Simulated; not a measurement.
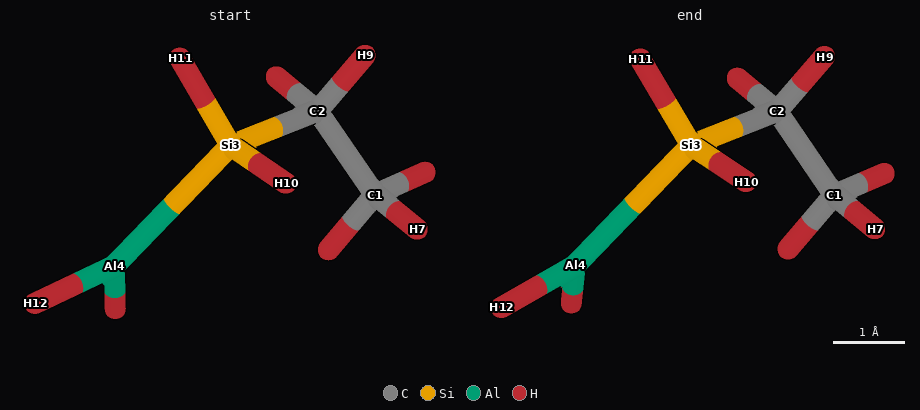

The structure of C2H9AlSi before (left) and after (right) a relaxation, at one scale.

Style: stick. Shown from a free direction.

The start comes from PBE-D4/def2-SVP.

Theory: RKS PBE0-D4/def2-TZVP.

Input file:
```yaml
crystal:
  periodic: [false, false, false]
  atoms:
    - {symbol: C, position_ang: [-1.084989, 0.085298, 1.406925]}
    - {symbol: C, position_ang: [-0.009930, -0.889996, 0.909840]}
    - {symbol: Si, position_ang: [1.218510, -0.108741, -0.330117]}
    - {symbol: Al, position_ang: [0.136179, 0.806880, -2.347178]}
    - {symbol: H, position_ang: [-1.705938, 0.471441, 0.570294]}
    - {symbol: H, position_ang: [-1.776108, -0.395720, 2.130020]}
    - {symbol: H, position_ang: [-0.636666, 0.963999, 1.915884]}
    - {symbol: H, position_ang: [-0.477597, -1.768694, 0.414451]}
    - {symbol: H, position_ang: [0.577820, -1.296366, 1.761253]}
    - {symbol: H, position_ang: [1.974392, 1.005618, 0.364435]}
    - {symbol: H, position_ang: [2.263194, -1.130195, -0.726689]}
    - {symbol: H, position_ang: [0.999900, 1.496994, -3.511564]}
    - {symbol: H, position_ang: [-1.458268, 0.724582, -2.542855]}
basis:
  gaussian: {orbitals: def2-TZVP}
hamiltonian: {xc: pbe0, dispersion: d4}
relax: {f_tol: 0.005, max_steps: 150}
```

Launched with:
```bash
dft run in.yaml --threads 4 --pin off --events-out ev --progress --plain --max-ram 10444MiB
```

Q: Summarise the run.

A: Over 9 geometry steps the energy falls by 0.89 kcal/mol. Largest force component: 0.43 eV/Å at the start, 0.004 eV/Å at the end. H12 moves most after the best rigid fit: 0.11 Å. By element the largest moves are H 0.11 Å, C 0.02 Å, Si 0.02 Å, Al 0.02 Å. Some distances before and after: C2–Si3 1.912 → 1.889 Å, Si3–H10 1.515 → 1.497 Å, Si3–H11 1.514 → 1.496 Å, C1–H5 1.111 → 1.094 Å. Cost: 33 s on 4 threads of Arm Neoverse V1, on a shared host.
